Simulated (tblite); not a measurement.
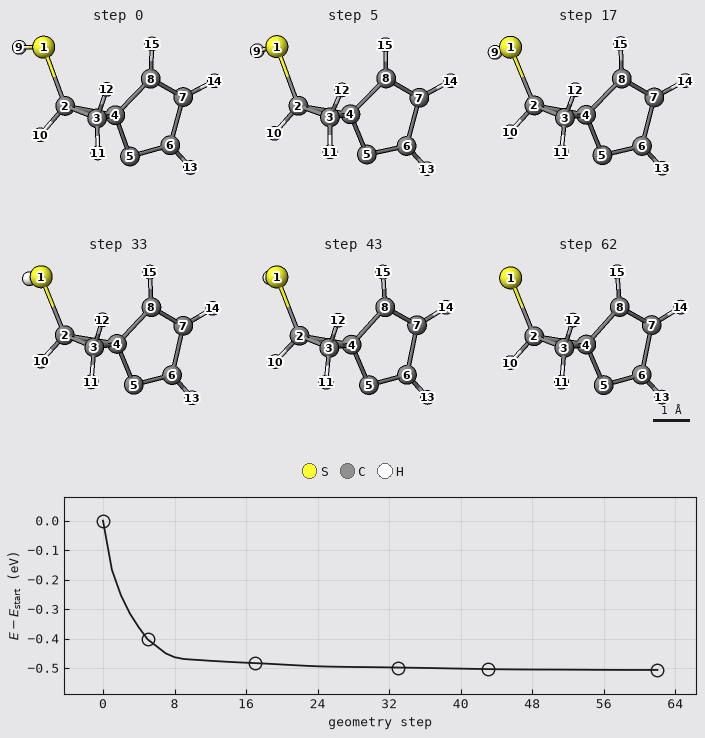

Frames of a relaxation of C$_{7}$H$_{7}$S (multiplicity 2), marked on the history of the run. The picture is a ball-and-stick view, seen at a tilt.

Theory: GFN2-xTB geometry optimisation, gas phase in tblite 0.8.0. 

Q: Describe the path.

A: Over 62 geometry steps the energy falls by 0.506 eV. The largest move after the best rigid fit is that of H9, 0.58 Å. By element the largest moves are H 0.58 Å, S 0.18 Å, C 0.17 Å. Some distances before and after: S1–H9 1.425 → 1.333 Å, C2–C4 1.483 → 1.522 Å, C2–H10 1.117 → 1.082 Å, C3–H11 1.096 → 1.079 Å. Bond angles that change, for instance: C2–S1–H9 106.7° → 96.0°, C3–C4–C8 114.4° → 122.8°, C3–C2–H10 113.2° → 119.1°. Groups turn about S1–C2 by about 25°. The run took 0.29 s on 1 thread of AMD EPYC 9R45, with other jobs on the host. From step 0 to 5: H9 moves most (0.16 Å), energy −0.403 eV. From step 5 to 17: H11 moves most (0.11 Å), energy −0.080 eV. From step 17 to 33: H9 moves most (0.15 Å), energy −0.015 eV. From step 33 to 43: H9 moves most (0.17 Å), energy −0.005 eV. From step 43 to 62: H9 moves most (0.13 Å), energy −0.003 eV.
